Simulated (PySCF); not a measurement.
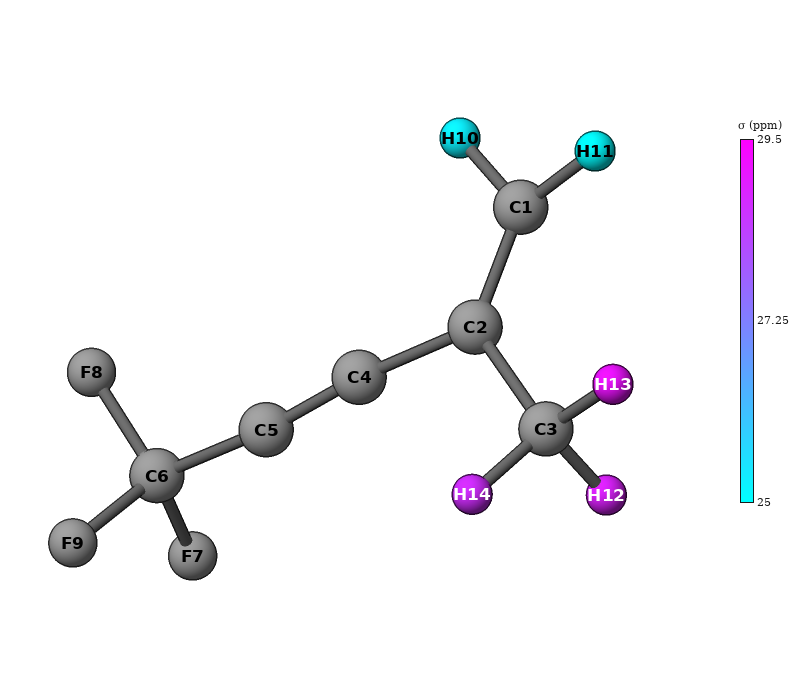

Atoms are coloured by their isotropic NMR shieldings (H only, the others grey). Geometry: a frame of a GFN2-xTB molecular-dynamics simulation, not a minimum. Level of theory: GIAO PBE0/pcSseg-1 NMR shielding, non-relativistic, gas phase (PySCF 2.14.0).

List the isotropic NMR shieldings of the H atoms.

```json
{"atom": "H10", "σ (ppm)": "25.24"}
{"atom": "H11", "σ (ppm)": "25.06"}
{"atom": "H12", "σ (ppm)": "28.89"}
{"atom": "H13", "σ (ppm)": "29.16"}
{"atom": "H14", "σ (ppm)": "28.68"}
```

Cost: the PBE0/pcSseg-1 NMR shielding run behind this (14 atoms in its input) needed 58 s (wall time) on one thread (processor not recorded).
